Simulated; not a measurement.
# Ge wire along [110], 8 atoms a period, H-terminated: bands under strain, part 2 of 3

What gap, if any, does the Ge wire along [110], 8 atoms a period, H-terminated have, and how does it change under strain?

DFT PBE, plane waves, PAW; relaxation of a wire's period (the session's first sound run).

So far. Step 2 (Relaxing the period): The cell's length comes to 4.059 Å with spin left out.

### 3. Bands of the perfect wire

This step: DFT PBE, plane waves, PAW; bands of a perfect wire.

At the relaxed period the bands are computed along the axis; those that cross an energy going forward count the channels that a perfect wire would open there.

input.yaml reads:

```yaml
crystal:
  lattice:
    - [15.801, 0.0, 0.0]
    - [0.0, 13.42, 0.0]
    - [0.0, 0.0, 4.0592330537]
  atoms:
    - { symbol: H, position: [0.217872386, 0.407012399, 0.0] }
    - { symbol: Ge, position: [0.275915461, 0.500015067, 0.0] }
    - { symbol: Ge, position: [0.544142405, 0.352100218, 0.0] }
    - { symbol: H, position: [0.600891896, 0.257401882, 0.0] }
    - { symbol: Ge, position: [0.636066917, 0.500015067, 0.0] }
    - { symbol: Ge, position: [0.363954148, 0.500015067, 0.5] }
    - { symbol: H, position: [0.399129169, 0.257401882, 0.5] }
    - { symbol: H, position: [0.399129169, 0.742628252, 0.5] }
    - { symbol: Ge, position: [0.45587866, 0.352100218, 0.5] }
    - { symbol: Ge, position: [0.45587866, 0.647929915, 0.5] }
    - { symbol: Ge, position: [0.724105604, 0.500015067, 0.5] }
    - { symbol: H, position: [0.782148679, 0.407012399, 0.5] }
    - { symbol: H, position: [0.782148679, 0.593017734, 0.5] }
    - { symbol: H, position: [0.217872386, 0.593017734, 0.0] }
    - { symbol: Ge, position: [0.544142405, 0.647929915, 0.0] }
    - { symbol: H, position: [0.600891896, 0.742628252, 0.0] }
kpoints:
  mp_grid: { grid: [1, 1, 20] }
  band_path: { path: ["Γ", Z], npoints: 90 }
scf:
  occupations: { method: fermi_dirac, width: 0.05 }
hamiltonian:
  xc: pbe
output:
  dos: { e_range: [-5, 4] }
  write_potential: true
  write_density: true
  volumetric_format: npy
```

Run with:

```
dft run input.yaml --threads 4 --pin off --max-ram 16384MiB --backend cpu --events-out ev --progress --plain --runs-dir out
```

Numbers of over 12 decimals in the logs are rounded to 6 here.

Log:

```text
[...]
Crystal: 16 atoms, lattice volume = 860.758 Å³
Basis set: ecut = 420 eV, 16873 PW (Γ)
Bands: 76, of which v1, the nominal top of the filled ones, is band 60 counted from 1 (59 counted from 0)
Symmetry: 8 space group operations
[...]
k-points: 11 of 20
[...]
SCF iter   1: F=—  HF=-34485.095901 eV  |F-HF|=—  |Δ(HF+E_count)|=         —  Δρ=1.18e-3  dr2=2.46e-2  ethr=1.77e-3  ⟨swp⟩=7.0  Hψ=3473  notcnv=0  defer=11
[...]
SCF iter   8: F=-34485.096584 eV  HF=-34485.096584 eV  |F-HF|=4.13e-8  |Δ(HF+E_count)|=   5.69e-8  Δρ=1.42e-6  dr2=1.52e-8  ethr=8.33e-11  ⟨swp⟩=9.5  Hψ=3589  notcnv=0
SCF 1 converged in 8 iterations: F = -34485.096584 eV  dr2 = 1.52e-8
[...]
NSCF: frozen V_eff on 91 k-points
WARN: The output density's exchange-correlation potential varies sharply where the density is thin. Do not read a vacuum level from v_tot or v_xc, or from such a field of the output density. On a cell that repeats whose density bears no net charge and no dipole along the vacuum's axis use v_es (v_loc + v_h of the components); under efield.dipole_correction with no amplitude use v_es + v_field, which holds any externa [...]
SCF converged after 8 iterations
Free energy (F): -34485.096584 eV
[...]
Internal energy: -34485.096584 eV  (E = F + TS)
E sigma→0 (E₀):  -34485.096584 eV
Fermi energy:    -1.137112 eV
[...]
--- Band table (eV; the first three rows and the last of 11) ---
  k-point 0: bands = [... 56 lower, -3.1707, -2.9316, -2.7806, -2.1119, -0.1127, -0.1111, -0.0768, -0.0336, ... 12 higher]
  k-point 1: bands = [... 56 lower, -3.3089, -2.9454, -2.9425, -2.3168, 0.0686, 0.0845, 0.1032, 0.1972, ... 12 higher]
  k-point 2: bands = [... 56 lower, -3.5325, -3.3011, -2.9856, -2.7419, 0.5012, 0.5422, 0.5785, 0.6802, ... 12 higher]
  k-point 10: bands = [... 56 lower, -3.9115, -3.9115, -3.8693, -3.8693, 0.7582, 0.7582, 1.0028, 1.0028, ... 12 higher]
```

The job ended after 38 s (4 threads of AMD EPYC 7R13 (Zen 3), shared host; peak memory 3.4 GiB).

This step gave:

| Quantity | Value |
| --- | --- |
| band gap | 1.999 eV |

Electronic bands along the path, in eV, zero at the Fermi level; v1 is the highest filled band, c1 the lowest empty one:

| point | v4 | v3 | v2 | v1 | c1 | c2 | c3 | c4 |
| --- | --- | --- | --- | --- | --- | --- | --- | --- |
| Γ | -2.03 | -1.79 | -1.64 | -0.97 | 1.02 | 1.03 | 1.06 | 1.10 |
| Z | -2.77 | -2.77 | -2.73 | -2.73 | 1.90 | 1.90 | 2.14 | 2.14 |

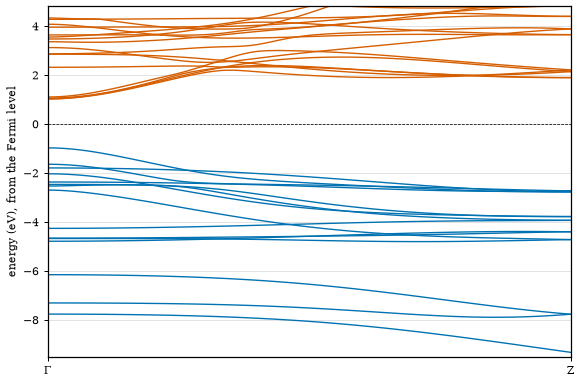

Electronic bands along the path; lines of filled and empty bands in two colours.

The gap is 2.00 eV, with spin left out.

The path shows a direct gap of 2.00 eV (valence top at Γ, conduction bottom at Γ).

### 4. At a strained period, period over the relaxed period 0.96, k-mesh 1×1×16

This step: DFT PBE, plane waves, PAW; relaxation at a fixed period.

The period is set to 0.96 times the relaxed one and the atoms relax within it: strain changes bond lengths and angles, which shifts the bands against each other. Against the first PBE run of this kind, the mesh along the wire has 16 points against 20.

The cell differs from the one that the last finished run ended in (c 4.059 → 3.897 Å).

input.yaml, as its differences from that of step 3:

```diff
@@ -4,3 +4,3 @@
     - [0.0, 13.42, 0.0]
-    - [0.0, 0.0, 4.0592330537]
+    - [0.0, 0.0, 3.8968637315]
   atoms:
@@ -23,3 +23,3 @@
 kpoints:
-  mp_grid: { grid: [1, 1, 20] }
+  mp_grid: { grid: [1, 1, 16] }
   band_path: { path: ["Γ", Z], npoints: 90 }
@@ -29,6 +29,6 @@
   xc: pbe
+relax:
+  max_steps: 40
+  f_tol: 0.02
 output:
-  dos: { e_range: [-5, 4] }
-  write_potential: true
-  write_density: true
-  volumetric_format: npy
+  stress: true
```

Log:

```text
Warning: output.stress: scf.convergence.dr2_threshold = 1e-7 eV (the SCF's general default) is looser than the 1.6e-9 eV advised for a printed stress (1e-10 eV for each atom of the cell: 16). What an SCF threshold leaves in a stress goes as its square root, and in the free energy as the threshold itself, and one threshold admits the most on a small cell: [figures from the program's tests cut] Every solve of this run  [...]
[...]
Crystal: 16 atoms, lattice volume = 826.328 Å³
Basis set: ecut = 420 eV, 16213 PW (Γ), exchange–correlation on 216×180×54 points (8 copies of the dense FFT grid, shifted against one another)
Bands: 76, of which v1, the nominal top of the filled ones, is band 60 counted from 1 (59 counted from 0)
Symmetry: 8 space group operations
[...]
k-points: 9 of 16
[...]
SCF iter   1: F=—  HF=-34484.915512 eV  |F-HF|=—  |Δ(HF+E_count)|=         —  Δρ=1.12e-3  dr2=2.07e-2  ethr=1.77e-3  ⟨swp⟩=7.2  Hψ=2834  notcnv=0  defer=7
[...]
SCF iter   6: F=-34484.915150 eV  HF=-34484.915151 eV  |F-HF|=1.10e-6  |Δ(HF+E_count)|=   2.04e-5  Δρ=1.33e-5  dr2=9.62e-7  ethr=8.33e-9  ⟨swp⟩=4.0  Hψ=1979  notcnv=0
SCF 1 converged in 6 iterations: F = -34484.915150 eV  dr2 = 9.62e-7
[...]
relax step   1: F+E_penalty+E_count = -34484.91514999 eV  Δ(F+E_penalty+E_count) = +0.000e0 eV  max|allowed force component| = 4.405e-1 eV/Å  Δτ_max = 0.0000 Å  (6 SCF iters, dr2 threshold 1.00e-5 eV, accepted)
[...]
SCF iter   5: F=-34484.956686 eV  HF=-34484.956687 eV  |F-HF|=1.18e-6  |Δ(HF+E_count)|=   4.95e-6  Δρ=2.77e-5  dr2=6.47e-6  ethr=1.01e-8  ⟨swp⟩=5.0  Hψ=2364  notcnv=0
SCF 2 converged in 5 iterations: F = -34484.956686 eV  dr2 = 6.47e-6
relax step   2: F+E_penalty+E_count = -34484.95668588 eV  Δ(F+E_penalty+E_count) = -4.154e-2 eV  max|allowed force component| = 1.420e-2 eV/Å  Δτ_max = 0.0685 Å  (5 SCF iters, dr2 threshold 1.21e-5 eV, accepted)
[...]
SCF iter   4: F=-34484.956688 eV  HF=-34484.956688 eV  |F-HF|=6.54e-8  |Δ(HF+E_count)|=   1.78e-7  Δρ=1.65e-6  dr2=8.74e-8  ethr=8.33e-11  ⟨swp⟩=3.0  Hψ=2380  notcnv=0
SCF 3 converged in 4 iterations: F = -34484.956688 eV  dr2 = 8.74e-8
relax step   3: F+E_penalty+E_count = -34484.95668815 eV  Δ(F+E_penalty+E_count) = -2.266e-6 eV  max|allowed force component| = 1.408e-2 eV/Å  Δτ_max = 0.0000 Å  (4 SCF iters, accepted)
[...]
the band table was solved once a step of the walk had ended and its energy, with any forces and stress, was formed, with the checks that follow a solve (3609 applications of the Hamiltonian). They found nothing against the state; the energy, forces and stress were not computed again (output.eigenvalues in the input reference)
[...]
SCF converged after 4 iterations
Free energy (F): -34484.956688 eV
[...]
Internal energy: -34484.956688 eV  (E = F + TS)
E sigma→0 (E₀):  -34484.956688 eV
Fermi energy:    -0.598485 eV
[...]
--- Forces (eV/Å), atoms counted from 1 ---
  atom   1  H      0.01276367     0.00093218     0.00000000
  atom   2  Ge     0.00729135     0.00000000     0.00000000
  atom   3  Ge    -0.00448948     0.01023795     0.00000000
  atom   4  H     -0.01407743     0.00057526     0.00000000
  atom   5  Ge    -0.01291206     0.00000000     0.00000000
  atom   6  Ge     0.01291206    -0.00000000     0.00000000
  atom   7  H      0.01407743     0.00057526     0.00000000
  atom   8  H      0.01407743    -0.00057526     0.00000000
  atom   9  Ge     0.00448948     0.01023795     0.00000000
  atom  10  Ge     0.00448948    -0.01023795     0.00000000
  atom  11  Ge    -0.00729135     0.00000000     0.00000000
  atom  12  H     -0.01276367     0.00093218     0.00000000
  atom  13  H     -0.01276367    -0.00093218     0.00000000
  atom  14  H      0.01276367    -0.00093218     0.00000000
  atom  15  Ge    -0.00448948    -0.01023795     0.00000000
  atom  16  H     -0.01407743    -0.00057526     0.00000000
  max |Σ_I F_I| component: 6.94e-18 eV/Å
--- Stress (GPa, compression-positive) ---
       -0.085443       0.000000       0.000000
        0.000000      -0.015311       0.000000
        0.000000       0.000000       1.319495
  P = ⅓ Tr σ = 0.4062 GPa (4.062 kbar)
--- Band table (eV; the first three rows and the last of 9) ---
  k-point 0: bands = [... 56 lower, -3.1518, -2.4293, -2.2793, -1.6223, 0.4584, 0.4809, 0.5337, 0.5996, ... 12 higher]
  k-point 1: bands = [... 56 lower, -3.2711, -2.6332, -2.5682, -1.9680, 0.7291, 0.7623, 0.8311, 0.9190, ... 12 higher]
  k-point 2: bands = [... 56 lower, -3.5242, -3.1564, -2.9239, -2.6222, 1.1741, 1.2236, 1.2560, 1.3347, ... 12 higher]
  k-point 8: bands = [... 56 lower, -3.9148, -3.9148, -3.7462, -3.7462, 0.7941, 0.7941, 1.0628, 1.0628, ... 12 higher]
--- Relaxed structure (3 steps of the walk, 3 accepted, 0 SCFs on fresh bases) ---
  F+E_penalty+E_count = -34484.95668815 eV   max|allowed force component| = 1.408e-2 eV/Å
  atoms:
    - { symbol: H, position: [0.213757, 0.406907, 0.0] }
    - { symbol: Ge, position: [0.271577, 0.50001506675, 0.0] }
    - { symbol: Ge, position: [0.545855, 0.351708, 0.0] }
    - { symbol: H, position: [0.602705, 0.257181, 0.0] }
    - { symbol: Ge, position: [0.636997, 0.50001506675, 0.0] }
    - { symbol: Ge, position: [0.363024, 0.50001506675, 0.500000] }
    - { symbol: H, position: [0.397316, 0.257181, 0.500000] }
    - { symbol: H, position: [0.397316, 0.742849, 0.500000] }
    - { symbol: Ge, position: [0.454166, 0.351708, 0.500000] }
    - { symbol: Ge, position: [0.454166, 0.648322, 0.500000] }
    - { symbol: Ge, position: [0.728444, 0.50001506675, 0.500000] }
    - { symbol: H, position: [0.786264, 0.406907, 0.500000] }
    - { symbol: H, position: [0.786264, 0.593123, 0.500000] }
    - { symbol: H, position: [0.213757, 0.593123, 0.0] }
    - { symbol: Ge, position: [0.545855, 0.648322, 0.0] }
    - { symbol: H, position: [0.602705, 0.742849, 0.0] }
```

Run time: 43 s. Hardware: 4 threads; peak memory 3.3 GiB; 2.8 min of CPU time.

Step by step:

| step | energy less that of the first step (eV) | largest force component (eV/Å) |
| --- | --- | --- |
| 1 | 0.0000 | 0.4405 |
| 2 | -0.0415 | 0.0142 |
| 3 | -0.0415 | 0.0141 |

Forces are held to the 8 operations that the run works with; a distortion that breaks them can't arise in this run.

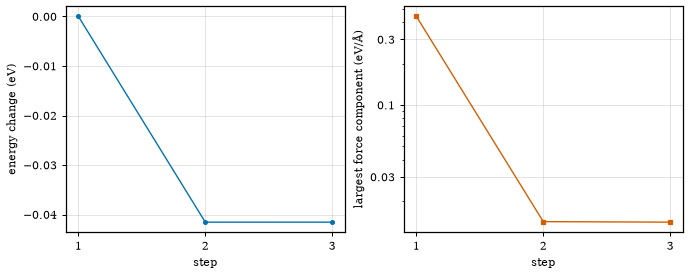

Energy and largest force along the relaxation.

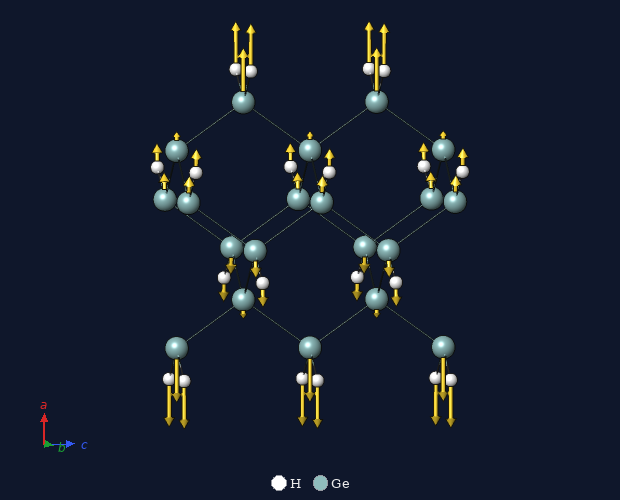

Displacements in the relaxation, exaggerated; the longest in the cell stands for 0.07 Å. 1×1×2 cells are drawn. Some periodic images of atoms are drawn too.

The atoms that moved most (Å):

| atom | dx | dy | dz | length |
| --- | --- | --- | --- | --- |
| Ge11 | 0.069 | 0.000 | 0.000 | 0.069 |
| Ge2 | -0.069 | 0.000 | 0.000 | 0.069 |
| H13 | 0.065 | 0.001 | 0.000 | 0.065 |
| H14 | -0.065 | 0.001 | 0.000 | 0.065 |
| H12 | 0.065 | -0.001 | 0.000 | 0.065 |
| H1 | -0.065 | -0.001 | 0.000 | 0.065 |
| H7 | -0.029 | -0.003 | 0.000 | 0.029 |
| H4 | 0.029 | -0.003 | 0.000 | 0.029 |

The relaxed structure:

```cif
data_structure
_symmetry_space_group_name_H-M 'P 1'
_symmetry_Int_Tables_number 1
_cell_length_a 15.8010
_cell_length_b 13.4200
_cell_length_c 3.8969
_cell_angle_alpha 90.000
_cell_angle_beta 90.000
_cell_angle_gamma 90.000
_cell_volume 826.33
loop_
_atom_site_label
_atom_site_type_symbol
_atom_site_fract_x
_atom_site_fract_y
_atom_site_fract_z
_atom_site_occupancy
H1 H 0.21376 0.40691 0.00000 1
Ge2 Ge 0.27158 0.50002 0.00000 1
Ge3 Ge 0.54586 0.35171 0.00000 1
H4 H 0.60270 0.25718 0.00000 1
Ge5 Ge 0.63700 0.50002 0.00000 1
Ge6 Ge 0.36302 0.50002 0.50000 1
H7 H 0.39732 0.25718 0.50000 1
H8 H 0.39732 0.74285 0.50000 1
Ge9 Ge 0.45417 0.35171 0.50000 1
Ge10 Ge 0.45417 0.64832 0.50000 1
Ge11 Ge 0.72844 0.50002 0.50000 1
H12 H 0.78626 0.40691 0.50000 1
H13 H 0.78626 0.59312 0.50000 1
H14 H 0.21376 0.59312 0.00000 1
Ge15 Ge 0.54586 0.64832 0.00000 1
H16 H 0.60270 0.74285 0.00000 1
```

This step gave:

```
band gap : 2.081 eV
```

Electronic bands along the path, in eV, zero at the Fermi level; v1 is the highest filled band, c1 the lowest empty one:

| point | v4 | v3 | v2 | v1 | c1 | c2 | c3 | c4 |
| --- | --- | --- | --- | --- | --- | --- | --- | --- |
| Γ | -2.55 | -1.83 | -1.68 | -1.02 | 1.06 | 1.08 | 1.13 | 1.20 |
| Z | -3.32 | -3.32 | -3.15 | -3.15 | 1.39 | 1.39 | 1.66 | 1.66 |

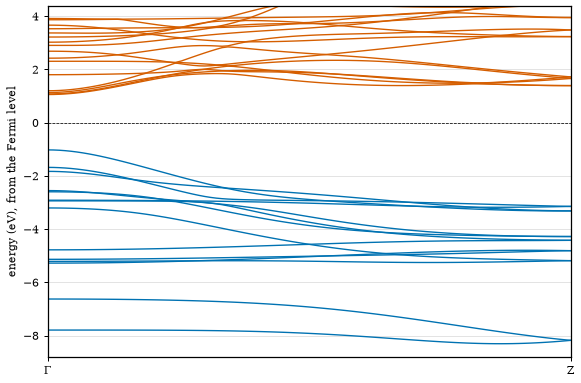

Electronic bands along the path; lines of filled and empty bands in two colours.

The gap is 2.08 eV, against 2.00 eV under PBE at the relaxed period.

### 5. At a strained period, period over the relaxed period 0.98, k-mesh 1×1×16

The period is set to 0.98 times the relaxed one and the atoms relax within it: strain changes bond lengths and angles, which shifts the bands against each other. Against the first PBE run of this kind, the mesh along the wire has 16 points against 20.

The cell differs from the one that the last finished run ended in (c 3.897 → 3.978 Å).

input.yaml, as its differences from that of step 4:

```diff
@@ -4,3 +4,3 @@
     - [0.0, 13.42, 0.0]
-    - [0.0, 0.0, 3.8968637315]
+    - [0.0, 0.0, 3.9780483926]
   atoms:
```

Log:

```text
[...]
Crystal: 16 atoms, lattice volume = 843.543 Å³
Basis set: ecut = 420 eV, 16521 PW (Γ), exchange–correlation on 216×180×54 points (8 copies of the dense FFT grid, shifted against one another)
Bands: 76, of which v1, the nominal top of the filled ones, is band 60 counted from 1 (59 counted from 0)
Symmetry: 8 space group operations
[...]
- { symbol: Ge, position: [0.454971, 0.351892, 0.500000] }
    - { symbol: Ge, position: [0.454971, 0.648138, 0.500000] }
    - { symbol: Ge, position: [0.726419, 0.50001506675, 0.500000] }
    - { symbol: H, position: [0.784363, 0.406970, 0.500000] }
    - { symbol: H, position: [0.784363, 0.593061, 0.500000] }
    - { symbol: H, position: [0.215658, 0.593061, 0.0] }
    - { symbol: Ge, position: [0.545050, 0.648138, 0.0] }
    - { symbol: H, position: [0.601843, 0.742756, 0.0] }
[key lines of the parts left out:]
SCF converged after 4 iterations
Free energy (F): -34485.062895 eV
Fermi energy:    -0.869952 eV
P = ⅓ Tr σ = 0.1818 GPa (1.818 kbar)
```

Run time: 44 s. Hardware: 4 threads; peak memory 3.4 GiB.

Step by step:

| step | energy less that of the first step (eV) | largest force component (eV/Å) |
| --- | --- | --- |
| 1 | 0.0000 | 0.2013 |
| 2 | -0.0092 | 0.0191 |
| 3 | -0.0092 | 0.0189 |

The run keeps the 8 symmetry operations that it works with, so distortions that break them were not tested.

The atoms that moved most (Å):

| atom | dx | dy | dz | length |
| --- | --- | --- | --- | --- |
| Ge11 | 0.037 | 0.000 | 0.000 | 0.037 |
| Ge2 | -0.037 | 0.000 | 0.000 | 0.037 |
| H13 | 0.035 | 0.001 | 0.000 | 0.035 |
| H14 | -0.035 | 0.001 | 0.000 | 0.035 |
| H12 | 0.035 | -0.001 | 0.000 | 0.035 |
| H1 | -0.035 | -0.001 | 0.000 | 0.035 |
| H7 | -0.015 | -0.002 | 0.000 | 0.015 |
| H4 | 0.015 | -0.002 | 0.000 | 0.015 |

Final coordinates:

```xyz
16
Lattice="15.8010 0.0000 0.0000 0.0000 13.4200 0.0000 0.0000 0.0000 3.9780" Properties=species:S:1:pos:R:3
H     3.4076    5.4615    0.0000
Ge    4.3232    6.7102    0.0000
Ge    8.6123    4.7224    0.0000
H     9.5097    3.4526    0.0000
Ge   10.0585    6.7102    0.0000
Ge    5.7428    6.7102    1.9890
H     6.2916    3.4526    1.9890
H     6.2916    9.9678    1.9890
Ge    7.1890    4.7224    1.9890
Ge    7.1890    8.6980    1.9890
Ge   11.4781    6.7102    1.9890
H    12.3937    5.4615    1.9890
H    12.3937    7.9589    1.9890
H     3.4076    7.9589    0.0000
Ge    8.6123    8.6980    0.0000
H     9.5097    9.9678    0.0000
```

The electronic bands at the labelled points (eV, zero at the Fermi level; v1 is the highest filled band, c1 the lowest empty one):

| point | v4 | v3 | v2 | v1 | c1 | c2 | c3 | c4 |
| --- | --- | --- | --- | --- | --- | --- | --- | --- |
| Γ | -2.31 | -1.82 | -1.67 | -1.00 | 1.04 | 1.06 | 1.10 | 1.15 |
| Z | -3.04 | -3.04 | -2.94 | -2.94 | 1.64 | 1.64 | 1.90 | 1.90 |

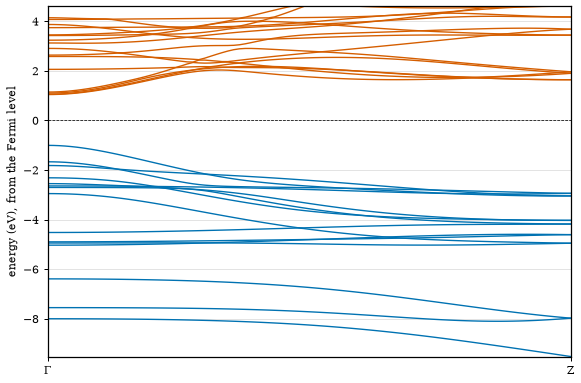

Electronic bands along the path; lines of filled and empty bands in two colours.

The gap is 2.05 eV, against 2.00 eV under PBE at the relaxed period.

(Continued in part 3 of 3.)

[Logs are printed without paths, hosts, clocks, repeated set-up lines and the standing remarks that a program may print on its own settings, such as how far it seeks lower states.]

[Hosts, paths, dates, database ids (printed as entryN), source tags and the programs' standing remarks are cut or masked in the printed files.]
